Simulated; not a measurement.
## Electronic structure of Cl$_{2}$H$_{4}$N$_{2}$Si in real space

Input file:

```
crystal:
  periodic: [false, false, false]
  atoms:
    - {symbol: Si, position_ang: [-0.661161, 0.205380, 0.303177]}
    - {symbol: N, position_ang: [1.134723, -0.262051, -0.124455]}
    - {symbol: N, position_ang: [-1.267738, -0.002267, -1.152821]}
    - {symbol: H, position_ang: [1.032242, -0.468554, -1.119759]}
    - {symbol: Cl, position_ang: [-0.315448, 2.038629, 1.215082]}
    - {symbol: Cl, position_ang: [-0.953579, -1.060662, 1.922910]}
    - {symbol: H, position_ang: [1.465231, -1.083580, 0.373432]}
    - {symbol: H, position_ang: [1.791362, 0.501172, 0.011024]}
    - {symbol: H, position_ang: [-2.225632, 0.132032, -1.428490]}
basis:
  gaussian: {orbitals: def2-TZVPP}
hamiltonian: {xc: pbe0, dispersion: d4}
output: {orbitals: {seedname: orbitals}}
```

Launched as:

```sh
dft run in.yaml --threads 4 --pin off --events-out ev --progress --plain --max-ram 9574MiB
```

The product side of a reaction path; geometry: PBE0-D4/def2-TZVP.

Computed with RKS PBE0-D4/def2-TZVPP.

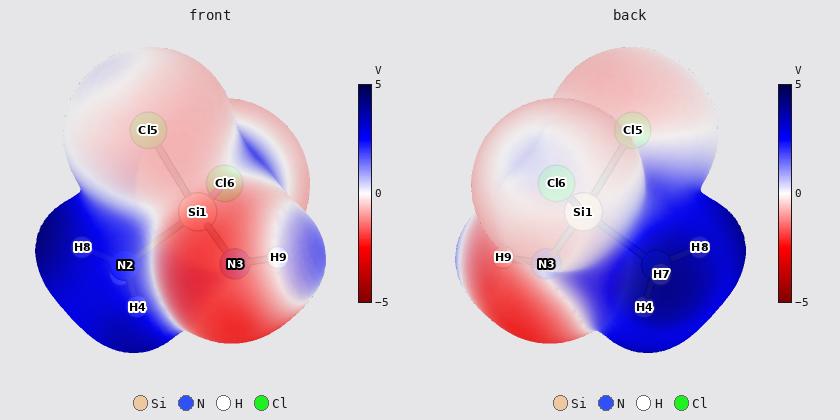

Figure 1. The molecular electrostatic potential painted on the density surface at 0.004 e/bohr³, seen from the front and from behind; red is negative and blue positive.

Which sites attract a positive test charge, and which a negative one?

A positive charge is drawn to the negative regions and a negative charge to the positive ones. The most negative region (about −2.1 V) lies over N3, the most positive (about +4.2 V) over H7 and H8. Cl5 shows a σ-hole: about +0.2 V at the tip opposite its bond, against about −0.3 V on its flanks. Cl6 shows a σ-hole: about +0.2 V at the tip opposite its bond, against about −0.4 V on its flanks. N3 is a likely acceptor of a hydrogen bond.

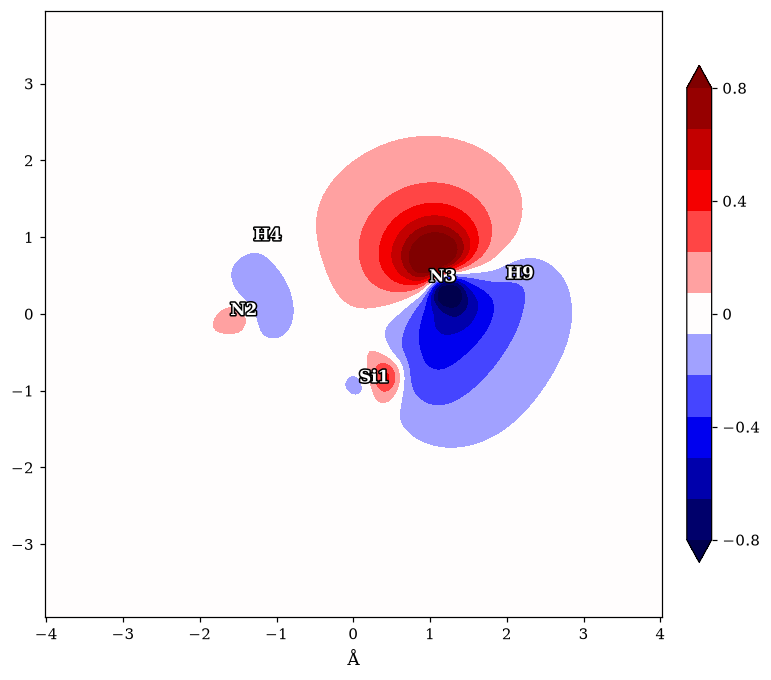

Figure 2. The HOMO−1 on the plane of atoms Si1, N2 and H4 (values in Å⁻³ᐟ²; the overall sign is arbitrary).

What is the character of this orbital?

It lies mainly on N3 (about 65 %) and Si1 (about 15 %); largely a lone pair of N3. Its energy is −7.05 eV.

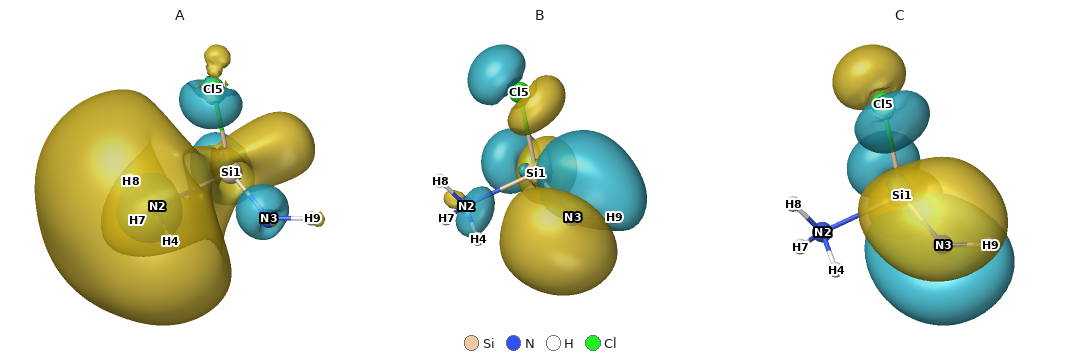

Figure 3. Three frontier orbitals at ±0.06 Å⁻³ᐟ² (yellow and cyan are the two phases), in no order.

Which picture is the HOMO−1, the HOMO and the LUMO?

B is the HOMO−1 (−7.05 eV). It lies mainly on N3 (about 65 %) and Si1 (about 15 %); largely a lone pair of N3. C is the HOMO (−6.35 eV). It lies mainly on N3 (about 65 %) and Si1 (about 20 %). A is the LUMO (−0.25 eV). Its weight (Hirshfeld) is mainly on H7 (about 20 %), H8 (about 20 %), N2 (about 15 %), H4 (about 15 %) and Si1 (about 10 %).

What is the HOMO–LUMO gap?

6.10 eV between the orbital energies.

Cost: the PBE0-D4/def2-TZVPP run behind this (9 atoms in its input) needed 3.9 s on 4 threads of Arm Neoverse V1. The host was shared, so the time is rough. The program was a development build.
